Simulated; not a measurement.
# The network of 53SiO₂–26Al₂O₃–11ZnO–11CaO (mol %) glass

A 53SiO₂–26Al₂O₃–11ZnO–11CaO (mol %) glass at 3.02 g/cm³. The cell comes from a melt at 4000 K, run with the pair potential of Pedone and co-workers (2006) and cooled to 300 K at 6 K/ps. After that the atoms were relaxed with PBE in the fixed cell. At this density PBE finds a pressure of 3.7 GPa: the cell would rather grow.

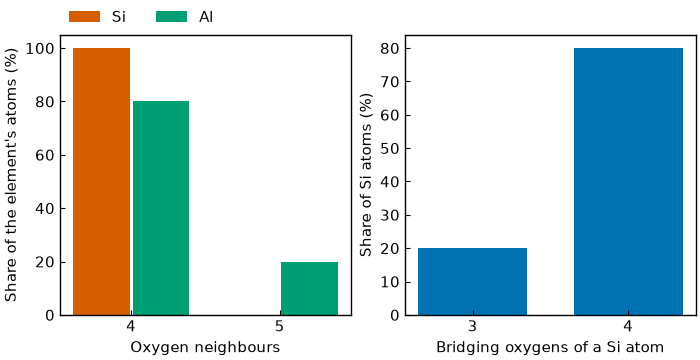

All 10 Si atoms have four oxygen neighbours. Of the 10 Al atoms 8 have four oxygen neighbours and 2 have five. Bonds to Zn and Ca aren't counted here. An oxygen bridges where it is bound to two or more Si or Al atoms: 36 of the 39 oxygens do, 3 hang on one such atom. On average a Si atom has 3.80 bridging oxygens. Of the 48 pairs of neighbouring units (each a Si or Al atom with its oxygens), 46 share a corner and 2 an edge.

Unless a measurement is named, the values are calculated.

Run time: 77 s on 4 threads of Arm Neoverse V1, shared host (relaxation of atoms, PBE, Ca2Al10Zn2Si10O39, 63 atoms, k-mesh 1×1×1, cutoff 420 eV).
